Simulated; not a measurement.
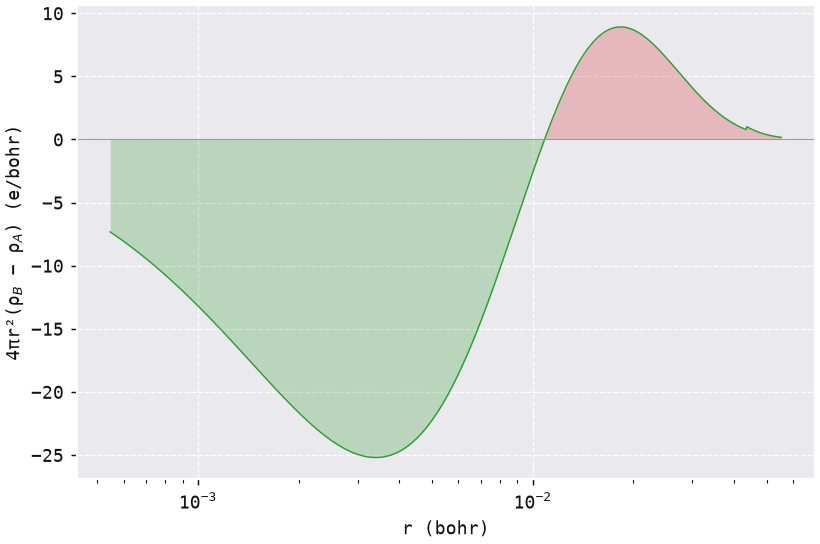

Two nuclei with the same 1 electrons, 1s1, were computed: Hs¹⁰⁷⁺; U⁹¹⁺. Theory: Dirac Kohn-Sham, PBE, spin-unpolarised, spherical densities, finite nucleus (computed with the in-house radial solver).

The plot shows the radial density of run B less that of run A; on the logarithmic r axis, areas aren't charges.

### Which run is A and which is B? Where does the charge move?

A is Hs¹⁰⁷⁺; B is U⁹¹⁺. B holds 0.16 electrons more than A where the difference is positive (most at r = 0.018 bohr) and 0.16 electrons fewer where it is negative (most at r = 0.0034 bohr), with no net change. The larger nuclear charge draws every shell in.

Timing: of two timed runs behind this, the shorter took 0.02 s of wall time and the longer 0.03 s, on one thread (processor not recorded).
